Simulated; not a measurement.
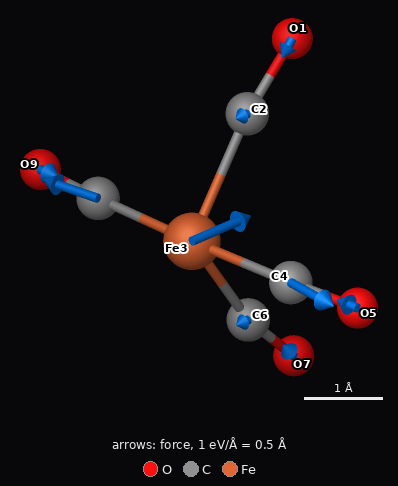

Starting geometry of FeC₄O₄ with the computed forces as blue arrows. The picture is a ball-and-stick view, seen from a free direction.

The start comes from GFN2-xTB.

Method: RKS PBE0-D4/def2-TZVP. Settings: force threshold 0.005 eV/Å; at most 150 steps.

What follows when this structure is relaxed?

Answer. It isn't relaxed: the largest force vector, on the Fe atom, is 2.16 eV/Å. The final displacements have little in common with the starting forces (cosine between the two patterns 0.26). The atom that moves furthest after the best rigid fit is the Fe atom (0.28 Å). By element the largest moves are Fe 0.28 Å, O 0.26 Å, C 0.11 Å. Among the contacts that change: C–Fe 1.768 → 1.811 Å, C–Fe 1.797 → 1.765 Å, C–O 1.144 → 1.135 Å. Among the angles between lasting bonds that change: C–Fe–C 111.0° → 127.3°, C–Fe–C 176.9° → 169.9°, C–Fe–C 89.3° → 92.2°. Over 9 accepted moves (12 points after the start) the energy falls by 21.7 kJ/mol. Largest force component: 2.1 eV/Å at the start, 0.0022 eV/Å at the end. The line search rejected the trial steps at points 3, 8, 11 of the run, counted from 0. The forces were under the threshold at step 9 (counted from 0), but the run went on from there. The run took about 50 s of wall time on a shared GPU.

Hardware: one NVIDIA H100 GPU, with 2 threads of AMD EPYC 7R13. The host and GPU were shared, and the program was a development build.
